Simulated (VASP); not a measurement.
# SnS monolayer and its bilayer, part 4 of 6

What are the lattice, gap and band positions of SnS monolayer, and what does a second sheet change?

VASP 6.6.1, plane waves and PAW; the level of theory is named at each step.

So far, least gap on mesh and path (eV): step 4 (vacuum level and density of states, optB86b-vdW) 1.38; step 7 (with spin-orbit coupling, optB86b-vdW, spin-orbit coupling) 1.37.

### 8. A rigid stacking

This step: optB86b-vdW; plane waves and PAW (Sn, S) (VASP 6.6.1).

System of this step: bilayer of SnS monolayer. The cell holds 8 atoms: 4 Sn and 4 S. Its edges and angles: a = 4.142 Å, b = 4.056 Å, c = 25.998 Å, α = 90.0°, β = 90.0°, γ = 90.0°. upper sheet same orientation, shifted by (0.00, 0.00). Vacuum lies along c.

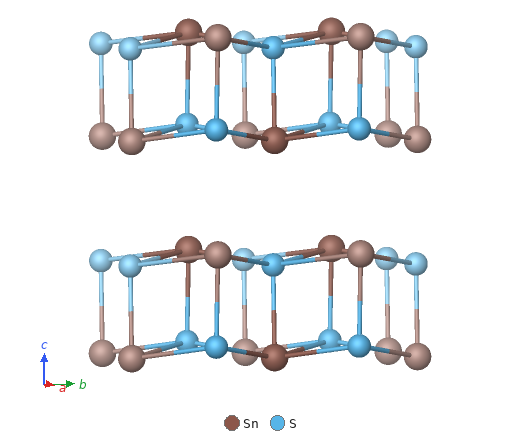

The cell of this step (tin brown, sulfur blue). Some periodic images of atoms are drawn too.

Two rigid sheets are set at a typed distance in several high-symmetry stackings, to find where to start. The upper sheet is shifted or turned in the plane and never flipped over.

INCAR

```
SYSTEM = SnS
PREC = Normal
ENCUT = 350
EDIFF = 1E-05
NELM = 120
ISMEAR = 0
SIGMA = 0.03
LREAL = .FALSE.
ALGO = Fast
GGA = MK
AGGAC = 0
LUSE_VDW = .TRUE.
PARAM1 = 0.1234
PARAM2 = 1
LASPH = .TRUE.
NBANDS = 28
LORBIT = 11
LWAVE = .FALSE.
LCHARG = .FALSE.
KPAR = 4
IDIPOL = 3
LDIPOL = .TRUE.
DIPOL = 0.5 0.5 0.5
```

POSCAR

```
SnS
1.0
    4.1421318310      0.0000000000      0.0000000000
    0.0000000000      4.0561850646      0.0000000000
    0.0000000000      0.0000000000     25.9979052088
Sn S
4 4
Direct
    0.0869687100      0.0000000000      0.4403798100
    0.5869687100      0.5000000000      0.3269494200
    0.0869687100      0.0000000000      0.6730505800
    0.5869687100      0.5000000000      0.5596201900
    0.5330312900      0.5000000000      0.4258847000
    0.0330312900      0.0000000000      0.3414445300
    0.5330312900      0.5000000000      0.6585554700
    0.0330312900      0.0000000000      0.5741153000
```

KPOINTS

```
Automatic mesh
0
Gamma
7 8 1
0 0 0
```

PAW data sets: Sn and S (PBE family, release 64).

Launch:

```sh
> mpirun -np 4 vasp_std
```

The program printed:

```text
[banner, memory and clock lines left out]
running    4 mpi-ranks, on    1 nodes
 distrk:  each k-point on    1 cores,    4 groups
 distr:  one band on    1 cores,    1 groups

 POSCAR found type information on POSCAR SnS
 POSCAR found :  2 types and       8 ions
 [... a notice as in an earlier step ...]

 [... a notice as in an earlier step ...]

 LDA part: xc-table for (Slater+PW92), standard interpolation
 POSCAR, INCAR and KPOINTS ok, starting setup
 FFT: planning ... GRIDC
 FFT: planning ... GRID_SOFT
 FFT: planning ... GRID
 WAVECAR not read
 entering main loop
       N       E                     dE             d eps       ncg     rms          rms(c)
DAV:   1     0.247658658951E+03    0.24766E+03   -0.11030E+04  1120   0.783E+02
DAV:   2     0.163346596610E+02   -0.23132E+03   -0.22411E+03  1612   0.165E+02
DAV:   3    -0.190241692869E+02   -0.35359E+02   -0.34886E+02  1312   0.696E+01
DAV:   4    -0.208075817065E+02   -0.17834E+01   -0.17759E+01  1616   0.175E+01
DAV:   5    -0.208514672464E+02   -0.43886E-01   -0.43855E-01  1508   0.283E+00    0.113E+01
RMM:   6    -0.192438707262E+02    0.16076E+01   -0.34594E+00  1146   0.586E+00    0.728E+00
RMM:   7    -0.193283093147E+02   -0.84439E-01   -0.23895E+00  1235   0.454E+00    0.285E+00
RMM:   8    -0.192650270347E+02    0.63282E-01   -0.63424E-01  1181   0.291E+00    0.727E-01
RMM:   9    -0.192427615820E+02    0.22265E-01   -0.65672E-02  1377   0.106E+00    0.140E-01
RMM:  10    -0.192437855704E+02   -0.10240E-02   -0.24758E-02  1651   0.456E-01    0.154E-01
RMM:  11    -0.192414799386E+02    0.23056E-02   -0.84813E-03  1395   0.315E-01    0.861E-02
RMM:  12    -0.192408039334E+02    0.67601E-03   -0.13298E-03  1445   0.137E-01    0.489E-02
RMM:  13    -0.192401076017E+02    0.69633E-03   -0.10294E-03  1466   0.102E-01    0.458E-02
RMM:  14    -0.192400283523E+02    0.79249E-04   -0.26208E-04  1407   0.476E-02    0.254E-02
RMM:  15    -0.192399273747E+02    0.10098E-03   -0.10254E-04  1215   0.482E-02    0.686E-03
RMM:  16    -0.192399200231E+02    0.73516E-05   -0.49448E-05  1150   0.230E-02
   1 F= -.19239920E+02 E0= -.19239920E+02  d E =-.207350E-14
```

It took 76 s on 4 MPI ranks of AMD EPYC 7R43, shared host; peak memory 2.1 GiB.

From OUTCAR (step 8):

```text
   k-points           NKPTS =     20   k-points in BZ     NKDIM =     20   number of bands    NBANDS=     28

   ENCUT  =  350.0 eV  25.72 Ry    5.07 a.u.   6.32  6.19 39.66*2*pi/ulx,y,z

   NELECT =      40.0000    total number of electrons

 E-fermi :  -0.3112

 k-point     1 :       0.0000    0.0000    0.0000
  band No.  band energies     occupation
    ...
     16      -2.4990      2.00000
     17      -2.4355      2.00000
     18      -2.4335      2.00000
     19      -1.1373      2.00000
     20      -0.4634      2.00000
     21       0.3495      0.00000
     22       1.6383      0.00000
     23       2.8275      0.00000
     24       2.8555      0.00000
     25       3.0853      0.00000
    ...

Total vdW correction in eV:     11.5812157

  Total        0.1939234      0.0768479      1.2558578      0.0000000      0.0000000      0.0000000
  in kB        0.7113130      0.2818790      4.6064995      0.0000000      0.0000000      0.0000000
  external PRESSURE =       1.8665638 kB  Pullay stress =       0.0000000 kB

 POSITION                                       TOTAL-FORCE (eV/Angst)
 -----------------------------------------------------------------------------------
      0.36024      0.00000     11.44895        -0.035891      0.000000      0.041766
      2.43130      2.02809      8.50000         0.012003      0.000000     -0.085007
      0.36024      0.00000     17.49791         0.012003      0.000000      0.085007
      2.43130      2.02809     14.54895        -0.035891      0.000000     -0.041766
      2.20789      2.02809     11.07211         0.028531      0.000000      0.069733
      0.13682      0.00000      8.87684        -0.004644      0.000000     -0.113723
      2.20789      2.02809     17.12106        -0.004644      0.000000      0.113723
      0.13682      0.00000     14.92580         0.028531      0.000000     -0.069733
 -----------------------------------------------------------------------------------
    total drift:                                0.004885      0.000000     -0.000003

  FREE ENERGIE OF THE ION-ELECTRON SYSTEM (eV)
  ---------------------------------------------------
  free  energy   TOTEN  =       -19.2399200231 eV

  energy  without entropy=      -19.2399200231  energy(sigma->0) =      -19.23992002

Total vdW correction in eV:     11.5816348

 vacuum level on the upper side and lower side of the slab         3.148         3.148

[... 4 parts as in an earlier step ...]

[... 12 further parts left out ...]
```

This step gave:

```yaml
electronic_cycles: 16
electrons: 40
free_energy_toten: -19.24 eV
fermi_energy: -0.3112 eV
gap_on_the_k_mesh: 0.8129 eV
least_direct_gap_on_the_k_mesh: 0.8129 eV
```

Force by atom:

```
atom  x (eV/Å)  y (eV/Å)  z (eV/Å)   size
 Sn1    -0.036     0.000     0.042  0.055
 Sn2     0.012     0.000    -0.085  0.086
 Sn3     0.012     0.000     0.085  0.086
 Sn4    -0.036     0.000    -0.042  0.055
  S5     0.029     0.000     0.070  0.075
  S6    -0.005     0.000    -0.114  0.114
  S7    -0.005     0.000     0.114  0.114
  S8     0.029     0.000    -0.070  0.075
```

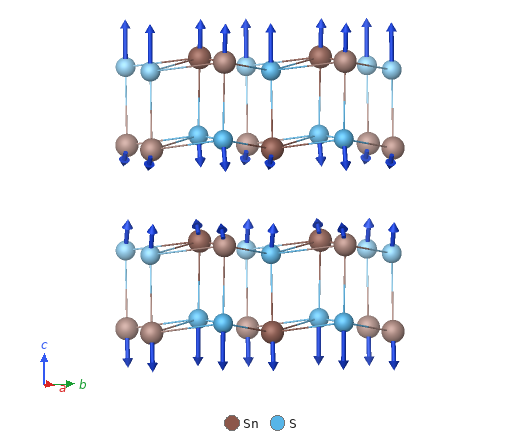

Force as arrows, the longest 0.114 eV/Å. Some periodic images of atoms are drawn too.

Energy at zero smearing: -19.23992 eV.

### 9. A rigid stacking

INCAR is that of step 8.

POSCAR

```
SnS
1.0
    4.1421318310      0.0000000000      0.0000000000
    0.0000000000      4.0561850646      0.0000000000
    0.0000000000      0.0000000000     25.9979052088
Sn S
4 4
Direct
    0.0869687100      0.0000000000      0.4403798100
    0.5869687100      0.5000000000      0.3269494200
    0.5869687100      0.0000000000      0.6730505800
    0.0869687100      0.5000000000      0.5596201900
    0.5330312900      0.5000000000      0.4258847000
    0.0330312900      0.0000000000      0.3414445300
    0.0330312900      0.5000000000      0.6585554700
    0.5330312900      0.0000000000      0.5741153000
```

KPOINTS is that of step 8.

Launch:

```sh
> mpirun -np 4 vasp_std
```

The program printed:

```text
[... set-up lines as in an earlier step ...]
 entering main loop
       N       E                     dE             d eps       ncg     rms          rms(c)
DAV:   1     0.247104387872E+03    0.24710E+03   -0.11035E+04  1120   0.783E+02
DAV:   2     0.152951274591E+02   -0.23181E+03   -0.22487E+03  1632   0.165E+02
DAV:   3    -0.192285932547E+02   -0.34524E+02   -0.34050E+02  1324   0.688E+01
DAV:   4    -0.209050614302E+02   -0.16765E+01   -0.16686E+01  1584   0.170E+01
[...]
RMM:  16    -0.193597415741E+02   -0.42268E-04   -0.52095E-05  1163   0.223E-02    0.870E-03
RMM:  17    -0.193598037992E+02   -0.62225E-04   -0.67960E-05  1197   0.202E-02    0.348E-03
RMM:  18    -0.193598120826E+02   -0.82833E-05   -0.11265E-05  1031   0.101E-02
   1 F= -.19359812E+02 E0= -.19359812E+02  d E =-.438048E-13
```

It took 88 s on 4 MPI ranks; peak memory 2.1 GiB.

OUTCAR, selected parts (step 9):

```text
  Total       -0.1543740     -0.0898009     -0.1712016      0.0000000      0.0000000      0.0000000
  in kB       -0.5662452     -0.3293905     -0.6279691      0.0000000      0.0000000      0.0000000
  external PRESSURE =      -0.5078683 kB  Pullay stress =       0.0000000 kB

 POSITION                                       TOTAL-FORCE (eV/Angst)
 -----------------------------------------------------------------------------------
      0.36024      0.00000     11.44895        -0.031174      0.000000      0.163981
      2.43130      2.02809      8.50000        -0.005878      0.000000     -0.027024
      2.43130      0.00000     17.49791        -0.005878      0.000000      0.027024
      0.36024      2.02809     14.54895        -0.031174      0.000000     -0.163981
      2.20789      2.02809     11.07211         0.039773      0.000000      0.149178
      0.13682      0.00000      8.87684        -0.002720      0.000000     -0.082998
      0.13682      2.02809     17.12106        -0.002720      0.000000      0.082998
      2.20789      0.00000     14.92580         0.039773      0.000000     -0.149178
 -----------------------------------------------------------------------------------
    total drift:                                0.004951      0.000000     -0.000005

  FREE ENERGIE OF THE ION-ELECTRON SYSTEM (eV)
  ---------------------------------------------------
  free  energy   TOTEN  =       -19.3598120826 eV

  energy  without entropy=      -19.3598120826  energy(sigma->0) =      -19.35981208

[... 2 parts as in an earlier step ...]

[... 1 further part left out ...]
[key lines of the parts left out:]
E-fermi :  -0.3694
```

Energy at zero smearing: -19.35981 eV.

### 10. A rigid stacking

INCAR is that of step 9.

POSCAR

```
SnS
1.0
    4.1421318310      0.0000000000      0.0000000000
    0.0000000000      4.0561850646      0.0000000000
    0.0000000000      0.0000000000     25.9979052088
Sn S
4 4
Direct
    0.0869687100      0.0000000000      0.4403798100
    0.5869687100      0.5000000000      0.3269494200
    0.0869687100      0.5000000000      0.6730505800
    0.5869687100      0.0000000000      0.5596201900
    0.5330312900      0.5000000000      0.4258847000
    0.0330312900      0.0000000000      0.3414445300
    0.5330312900      0.0000000000      0.6585554700
    0.0330312900      0.5000000000      0.5741153000
```

KPOINTS is that of step 9.

Launch:

```sh
> mpirun -np 4 vasp_std
```

The program printed:

```text
[... set-up lines as in an earlier step ...]
 entering main loop
       N       E                     dE             d eps       ncg     rms          rms(c)
DAV:   1     0.247766236633E+03    0.24777E+03   -0.11036E+04  1120   0.783E+02
DAV:   2     0.154952404342E+02   -0.23227E+03   -0.22523E+03  1628   0.165E+02
DAV:   3    -0.193331142908E+02   -0.34828E+02   -0.34417E+02  1324   0.688E+01
DAV:   4    -0.209170041351E+02   -0.15839E+01   -0.15769E+01  1540   0.167E+01
[...]
RMM:  16    -0.193726084011E+02   -0.36994E-04   -0.48741E-05  1160   0.216E-02    0.814E-03
RMM:  17    -0.193726699864E+02   -0.61585E-04   -0.63109E-05  1186   0.198E-02    0.349E-03
RMM:  18    -0.193726770491E+02   -0.70627E-05   -0.12081E-05  1041   0.104E-02
   1 F= -.19372677E+02 E0= -.19372677E+02  d E =-.631643E-11
```

It took 90 s on 4 MPI ranks; peak memory 2 GiB.

Parts of OUTCAR (step 10):

```text
  Total       -0.0892632     -0.2326207     -0.2261899      0.0000000      0.0000000      0.0000000
  in kB       -0.3274183     -0.8532553     -0.8296667      0.0000000      0.0000000      0.0000000
  external PRESSURE =      -0.6701134 kB  Pullay stress =       0.0000000 kB

 POSITION                                       TOTAL-FORCE (eV/Angst)
 -----------------------------------------------------------------------------------
      0.36024      0.00000     11.44895         0.014238      0.000000      0.190359
      2.43130      2.02809      8.50000        -0.006859      0.000000     -0.029969
      0.36024      2.02809     17.49791        -0.006859      0.000000      0.029969
      2.43130      0.00000     14.54895         0.014238      0.000000     -0.190359
      2.20789      2.02809     11.07211        -0.004664      0.000000      0.150066
      0.13682      0.00000      8.87684        -0.002716      0.000000     -0.083235
      2.20789      0.00000     17.12106        -0.002716      0.000000      0.083235
      0.13682      2.02809     14.92580        -0.004664      0.000000     -0.150066
 -----------------------------------------------------------------------------------
    total drift:                                0.004792      0.000000     -0.000004

  FREE ENERGIE OF THE ION-ELECTRON SYSTEM (eV)
  ---------------------------------------------------
  free  energy   TOTEN  =       -19.3726770491 eV

  energy  without entropy=      -19.3726770491  energy(sigma->0) =      -19.37267705

[... 2 parts as in an earlier step ...]

[... 1 further part left out ...]
[key lines of the parts left out:]
E-fermi :  -0.5652
```

Energy at zero smearing: -19.37268 eV.

### 11. A rigid stacking

INCAR is that of step 10.

POSCAR

```
SnS
1.0
    4.1421318310      0.0000000000      0.0000000000
    0.0000000000      4.0561850646      0.0000000000
    0.0000000000      0.0000000000     25.9979052088
Sn S
4 4
Direct
    0.0869687100      0.0000000000      0.4403798100
    0.5869687100      0.5000000000      0.3269494200
    0.5869687100      0.5000000000      0.6730505800
    0.0869687100      0.0000000000      0.5596201900
    0.5330312900      0.5000000000      0.4258847000
    0.0330312900      0.0000000000      0.3414445300
    0.0330312900      0.0000000000      0.6585554700
    0.5330312900      0.5000000000      0.5741153000
```

KPOINTS is that of step 10.

Launch:

```sh
> mpirun -np 4 vasp_std
```

The program printed:

```text
[... set-up lines as in an earlier step ...]
 entering main loop
       N       E                     dE             d eps       ncg     rms          rms(c)
DAV:   1     0.247674885007E+03    0.24767E+03   -0.11040E+04  1120   0.783E+02
DAV:   2     0.158937731308E+02   -0.23178E+03   -0.22493E+03  1620   0.165E+02
DAV:   3    -0.189452287724E+02   -0.34839E+02   -0.34122E+02  1336   0.688E+01
DAV:   4    -0.205574396811E+02   -0.16122E+01   -0.16046E+01  1540   0.167E+01
[...]
RMM:  14    -0.190045233093E+02    0.80510E-04   -0.19529E-04  1356   0.481E-02    0.172E-02
RMM:  15    -0.190044058813E+02    0.11743E-03   -0.11296E-04  1222   0.490E-02    0.688E-03
RMM:  16    -0.190044023807E+02    0.35007E-05   -0.64395E-05  1183   0.254E-02
   1 F= -.19004402E+02 E0= -.19004402E+02  d E =-.373825E-11
```

It took 79 s on 4 MPI ranks; peak memory 2.1 GiB; 5.1 min of CPU time.

From OUTCAR (step 11):

```text
  Total       -0.4629234     -0.5034131      4.3364763      0.0000000      0.0000000      0.0000000
  in kB       -1.6980079     -1.8465244     15.9062398      0.0000000      0.0000000      0.0000000
  external PRESSURE =       4.1205692 kB  Pullay stress =       0.0000000 kB

 POSITION                                       TOTAL-FORCE (eV/Angst)
 -----------------------------------------------------------------------------------
      0.36024      0.00000     11.44895        -0.036799     -0.000000     -0.733450
      2.43130      2.02809      8.50000         0.003129      0.000000     -0.079875
      2.43130      2.02809     17.49791         0.003129      0.000000      0.079875
      0.36024      0.00000     14.54895        -0.036799     -0.000000      0.733450
      2.20789      2.02809     11.07211         0.057176     -0.000000      0.273010
      0.13682      0.00000      8.87684        -0.023506     -0.000000     -0.296028
      0.13682      0.00000     17.12106        -0.023506     -0.000000      0.296028
      2.20789      2.02809     14.92580         0.057176     -0.000000     -0.273010
 -----------------------------------------------------------------------------------
    total drift:                                0.004324      0.000000     -0.000003

  FREE ENERGIE OF THE ION-ELECTRON SYSTEM (eV)
  ---------------------------------------------------
  free  energy   TOTEN  =       -19.0044023807 eV

  energy  without entropy=      -19.0044023807  energy(sigma->0) =      -19.00440238

[... 2 parts as in an earlier step ...]

[... 1 further part left out ...]
[key lines of the parts left out:]
E-fermi :  -0.0821
```

Energy at zero smearing: -19.00440 eV.

### 12. A rigid stacking

INCAR is that of step 11.

POSCAR

```
SnS
1.0
    4.1421318310      0.0000000000      0.0000000000
    0.0000000000      4.0561850646      0.0000000000
    0.0000000000      0.0000000000     25.9979052088
Sn S
4 4
Direct
    0.0869687100      0.0000000000      0.4403798100
    0.5869687100      0.5000000000      0.3269494200
    0.9130312900      0.0000000000      0.6730505800
    0.4130312900      0.5000000000      0.5596201900
    0.5330312900      0.5000000000      0.4258847000
    0.0330312900      0.0000000000      0.3414445300
    0.4669687100      0.5000000000      0.6585554700
    0.9669687100      0.0000000000      0.5741153000
```

KPOINTS is that of step 11.

Launch:

```sh
> mpirun -np 4 vasp_std
```

The program printed:

```text
[... set-up lines as in an earlier step ...]
 entering main loop
       N       E                     dE             d eps       ncg     rms          rms(c)
DAV:   1     0.247373211773E+03    0.24737E+03   -0.11031E+04  1120   0.783E+02
DAV:   2     0.167522215938E+02   -0.23062E+03   -0.22353E+03  1604   0.166E+02
DAV:   3    -0.189849322235E+02   -0.35737E+02   -0.35226E+02  1308   0.696E+01
DAV:   4    -0.207885421515E+02   -0.18036E+01   -0.17964E+01  1548   0.176E+01
[...]
RMM:  16    -0.192289836866E+02    0.17526E-04   -0.53450E-05  1151   0.256E-02    0.657E-03
RMM:  17    -0.192290123541E+02   -0.28667E-04   -0.96276E-05  1222   0.229E-02    0.310E-03
RMM:  18    -0.192290164408E+02   -0.40867E-05   -0.12655E-05  1046   0.102E-02
   1 F= -.19229016E+02 E0= -.19229016E+02  d E =-.101520E-15
```

Wall time 91 s (4 MPI ranks); peak memory 2.1 GiB.

Parts of OUTCAR (step 12):

```text
  Total        0.1524245      0.1393649      1.1479846      0.0000000      0.0000000     -0.3171774
  in kB        0.5590947      0.5111920      4.2108195      0.0000000      0.0000000     -1.1634098
  external PRESSURE =       1.7603687 kB  Pullay stress =       0.0000000 kB

 POSITION                                       TOTAL-FORCE (eV/Angst)
 -----------------------------------------------------------------------------------
      0.36024      0.00000     11.44895        -0.079606      0.000000      0.017457
      2.43130      2.02809      8.50000        -0.004402      0.000000     -0.069587
      3.78190      0.00000     17.49791         0.004402      0.000000      0.069587
      1.71083      2.02809     14.54895         0.079606      0.000000     -0.017457
      2.20789      2.02809     11.07211         0.110610      0.000000      0.034964
      0.13682      0.00000      8.87684         0.023183      0.000000     -0.087702
      1.93425      2.02809     17.12106        -0.023183      0.000000      0.087702
      4.00531      0.00000     14.92580        -0.110610      0.000000     -0.034964
 -----------------------------------------------------------------------------------
    total drift:                                0.000000      0.000000     -0.000000

  FREE ENERGIE OF THE ION-ELECTRON SYSTEM (eV)
  ---------------------------------------------------
  free  energy   TOTEN  =       -19.2290164408 eV

  energy  without entropy=      -19.2290164408  energy(sigma->0) =      -19.22901644

[... 2 parts as in an earlier step ...]

[... 1 further part left out ...]
[key lines of the parts left out:]
E-fermi :  -0.3484
```

Energy at zero smearing: -19.22902 eV.

[end of part 4 of 6]

[Lines on the potential files, build, host, timing and source positions are cut from VASP's logs without a mark.]

[Logs are printed without paths, hosts, clocks, repeated set-up lines and the standing remarks that a program may print on its own settings, such as how far it seeks lower states.]

[Hosts, paths, dates, database ids (printed as entryN), source tags and the programs' standing remarks are cut or masked in the printed files.]

[Runs that stopped without an error message from VASP are left out.]

[In band tables of VASP the shares of atoms and orbitals are scaled to a sum of 1 inside the atoms' spheres.]
